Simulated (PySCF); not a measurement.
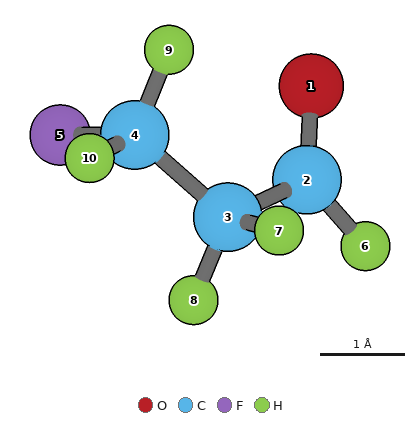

The input geometry (ball-and-stick view, seen at a tilt; atoms are numbered from 1 in the order of the input). Bond lengths as drawn: C–C 1.51 Å, C–F 1.37 Å, C–H 1.10 to 1.12 Å and C–O 1.20 Å.

**C₃H₅FO: spin–spin coupling calculation**

The run: spin–spin coupling calculation of C₃H₅FO. Method and program: B3LYP/pcSseg-1 H:pcJ-1 F:pcJ-1 indirect spin-spin coupling, non-relativistic, gas phase (PySCF 2.14.0).

The geometry comes from this level: PBE0-D3(BJ)/def2-SVP.

## Input file
```
{"job": {"xc": "B3LYP", "basis": {"default": "pcSseg-1", "H": "pcJ-1", "F": "pcJ-1"}, "nuclei": ["H", "F", "P", "Si", "B"], "kind": "j"}, "charge": 0, "multiplicity": 1}
O      1.172825     1.506134     0.682345
C      1.322085     0.472053     0.092126
C      0.220133    -0.525528    -0.160964
C     -1.163978     0.021058     0.090125
F     -1.489521     0.922770    -0.890452
H      2.331811     0.168140    -0.289329
H      0.418192    -1.392475     0.496925
H      0.306625    -0.910506    -1.191308
H     -1.199332     0.534648     1.065020
H     -1.909956    -0.791640     0.082983
```

The first line tells a small driver script what to run in PySCF; the rest is the geometry in Å.

Run as:
```bash
OMP_NUM_THREADS=1 python <driver script> task.json out
```

## What the program printed
```
coarse grid: 8536 points
cycle   1  E = -292.1648295980  dE =  5.799e-01  |g| = 9.038e-01  |ddm| = 2.409e+00
cycle   2  E = -291.5859074981  dE =  5.789e-01  |g| = 1.941e+00  |ddm| = 2.903e+00
cycle   3  E = -292.3082017326  dE = -7.223e-01  |g| = 2.079e-01  |ddm| = 2.379e+00
cycle   4  E = -292.3149362683  dE = -6.735e-03  |g| = 1.041e-01  |ddm| = 2.031e-01
cycle   5  E = -292.3165703188  dE = -1.634e-03  |g| = 1.895e-02  |ddm| = 6.326e-02
cycle   6  E = -292.3166320540  dE = -6.174e-05  |g| = 7.093e-03  |ddm| = 1.599e-02
cycle   7  E = -292.3166420719  dE = -1.002e-05  |g| = 1.239e-03  |ddm| = 5.424e-03
cycle   8  E = -292.3166423498  dE = -2.779e-07  |g| = 3.380e-04  |ddm| = 1.649e-03
final grid: 83296 points
cycle   9  E = -292.3679730841  dE = -5.377e-05  |g| = 6.183e-03  |ddm| = 1.394e-02
cycle  10  E = -292.3679604639  dE =  1.262e-05  |g| = 1.042e-02  |ddm| = 9.915e-03
cycle  11  E = -292.3679799231  dE = -1.946e-05  |g| = 1.715e-03  |ddm| = 7.109e-03
cycle  12  E = -292.3679804626  dE = -5.396e-07  |g| = 3.316e-04  |ddm| = 1.545e-03
cycle  13  E = -292.3679804755  dE = -1.287e-08  |g| = 1.623e-04  |ddm| = 2.736e-04
cycle  14  E = -292.3679804802  dE = -4.657e-09  |g| = 1.342e-05  |ddm| = 1.141e-04
cycle  15  E = -292.3679804802  dE = -2.865e-11  |g| = 4.422e-06  |ddm| = 1.353e-05
```

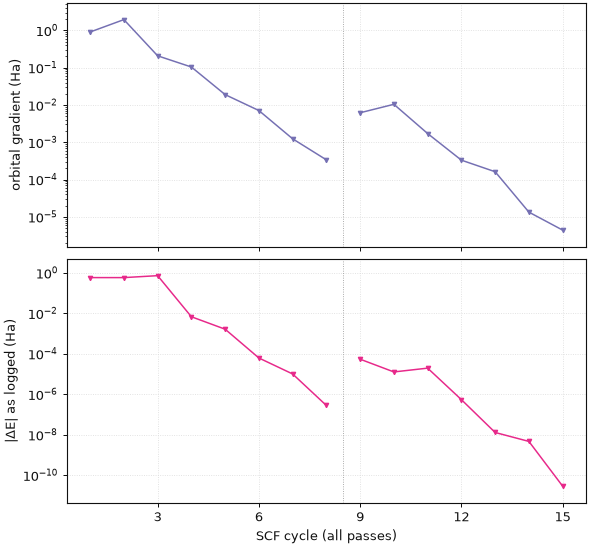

Convergence of the self-consistent field: orbital gradient and size of the energy change against the SCF cycle. The dotted line marks the change from a coarse to the final integration grid. The first 8 cycles use a coarse grid, the final grid takes over at cycle 9, and the field converges after 15 cycles in all.

```
converged SCF energy = -292.3679804802

Indirect spin-spin couplings (Hz)
  i      j    bonds     total        FC       PSO       DSO        SD
  4 F    6 H    3     41.973    43.457     0.773    -2.063    -0.195
  4 F    7 H    3     14.661    13.355     1.743    -0.075    -0.363
  4 F    8 H    2     52.979    47.282    10.187    -1.211    -3.278
  4 F    9 H    2     53.066    47.157    10.562    -1.363    -3.290
  5 H    6 H    3     -0.218    -0.107     0.589    -0.700         -
  5 H    7 H    3      0.996     1.018     0.047    -0.069         -
  5 H    8 H    4     -0.814    -0.482     1.433    -1.764         -
  5 H    9 H    4      1.572     1.801     1.510    -1.738         -
  6 H    7 H    2    -22.030   -22.073     1.931    -1.888         -
  6 H    8 H    3      0.714     0.819     0.504    -0.609         -
  6 H    9 H    3      3.324     3.361     0.029    -0.067         -
  7 H    8 H    3     13.044    13.486     2.389    -2.831         -
  7 H    9 H    3      3.099     3.241     0.471    -0.613         -
  8 H    9 H    2    -10.564   -10.366     1.891    -2.089         -
```

## Summary

```json
{"quantity": "outcome", "value": "converged"}
{"quantity": "total energy", "value": "−292.367980 hartree"}
{"quantity": "HOMO", "value": "−7.43 eV"}
{"quantity": "LUMO", "value": "−1.08 eV"}
{"quantity": "dipole moment", "value": "3.55 D"}
{"quantity": "hardware", "value": "1 CPU thread, shared host"}
{"quantity": "wall time", "value": "11 s"}
{"quantity": "peak memory", "value": "0.67 GiB"}
```

Hardware: one thread of Intel Xeon Platinum 8488C. The machine was shared with other jobs.
